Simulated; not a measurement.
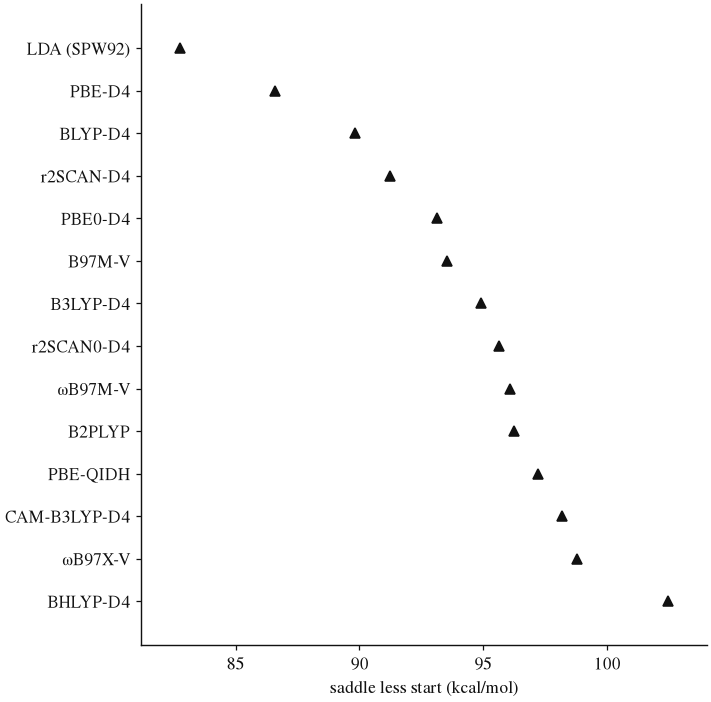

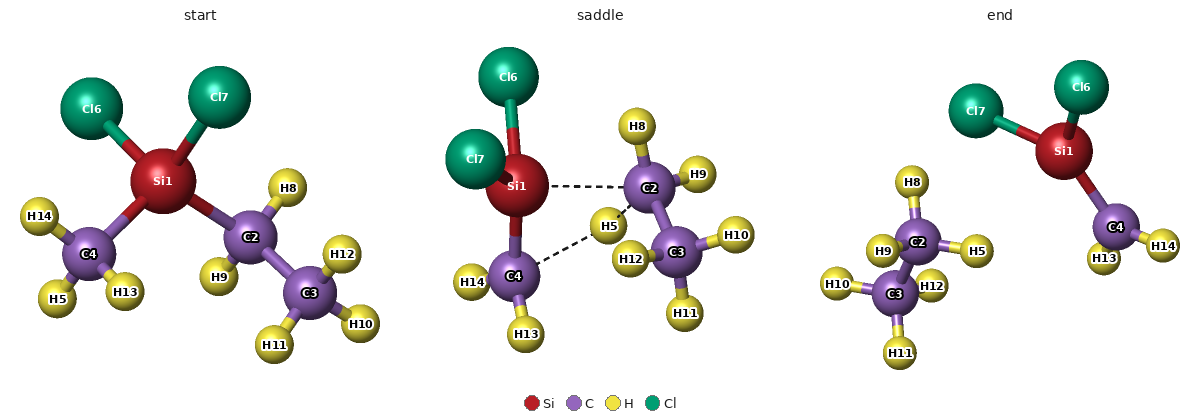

Height of the saddle over the start in one step of C₃H₈Cl₂Si at several levels. In the step C2–H5 (3.35 → 1.28 → 1.09 Å) forms; Si1–C2 (1.86 → 2.16 → 3.61 Å) and C4–H5 (1.09 → 1.77 → 3.67 Å) break (lengths at start, saddle and end; changes of bond order aren't listed). Electronic energies at PBE0-D4/def2-TZVP geometries, energies in def2-TZVPP; cores frozen in correlated methods, no zero-point terms. Start and end are the structures at the ends of the path (complexes, where there are several molecules). B2PLYP and PBE-QIDH hold a correlation term that converges slowly with the basis, so part of the distance to the limit is basis error. No dispersion term is added to B2PLYP and PBE-QIDH.

> What range do the values span?

From 82.7 kcal/mol (LDA (SPW92)) to 102.5 kcal/mol (BHLYP-D4).

> Give the values.

| level | kcal/mol |
| --- | --- |
| LDA (SPW92) | 82.7 |
| PBE-D4 | 86.6 |
| BLYP-D4 | 89.8 |
| r2SCAN-D4 | 91.3 |
| PBE0-D4 | 93.1 |
| B97M-V | 93.5 |
| B3LYP-D4 | 94.9 |
| r2SCAN0-D4 | 95.6 |
| ωB97M-V | 96.1 |
| B2PLYP | 96.2 |
| PBE-QIDH | 97.2 |
| CAM-B3LYP-D4 | 98.2 |
| ωB97X-V | 98.8 |
| BHLYP-D4 | 102.5 |

Time and hardware: 49 of the runs behind this (inputs of 14 atoms) took 14 s to 2.1 min of wall time each (median 18 s), on one NVIDIA H100 GPU, with 2 threads (processor not recorded). Among them: BHLYP-D4/def2-TZVPP (3 runs), 14 to 17 s each; PBE0-D4/def2-TZVP vibrational analysis, 2.1 min. Each time covers all that its run computed. Some GPUs were shared, and the program was a development build.
